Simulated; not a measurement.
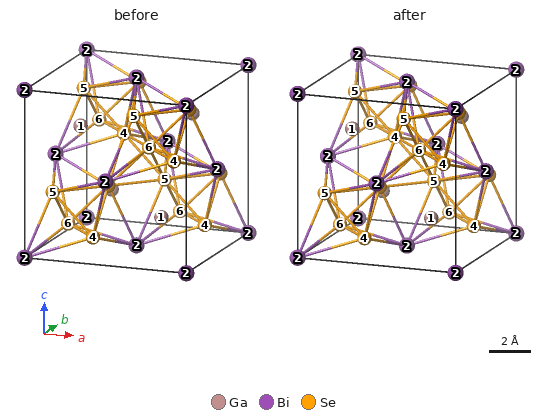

The structure of solid GaBiSe4 (a generated structure, set up in F-43m) before (left) and after (right) a relaxation, at one scale.

Style: ball-and-stick. Shown: the conventional cell (4 times the calculation's cell), slightly off an axis. Lengths and directions refer to the drawn axes.

The calculation used an electronic-structure code, DFT PBE, scalar-relativistic, plane waves, PAW. Set-up: plane-wave cutoff 420 eV; k-point mesh 8 × 8 × 8; occupations gaussian; smearing width 0.1 eV; no spin polarisation; cell and atoms relaxed; force threshold 0.01 eV/Å; at most 80 steps.

Question: What changed between the two?

Answer: The energy falls by 18.2 meV per atom in 2 accepted moves (3 points after the start). The largest force component goes from 0.066 to 0.00038 eV/Å. The pressure goes from −2.99 to 0.00 GPa. The SCF was repeated once at an unchanged geometry on a basis and grid sized afresh for the cell, which shifted the energy by 0.2 meV per atom at most. The largest moves relative to the cell, 0.022 Å, are those of Se atoms. Bi and Ga stay in place. The drawn cell changes as follows: a = b = c 8.509 → 8.313 Å (−2.3 %); the volume changes by −6.7 %. Near-neighbour distances that change, for instance: Se–Se 3.027 → 2.922 Å, Bi–Se 3.526 → 3.448 Å, Se–Se 2.990 → 2.956 Å. The space group stays F-43m (No. 216). The run took 2.3 min on 1 thread of AMD EPYC (Zen 3) (shared host), peak memory 0.56 GiB.
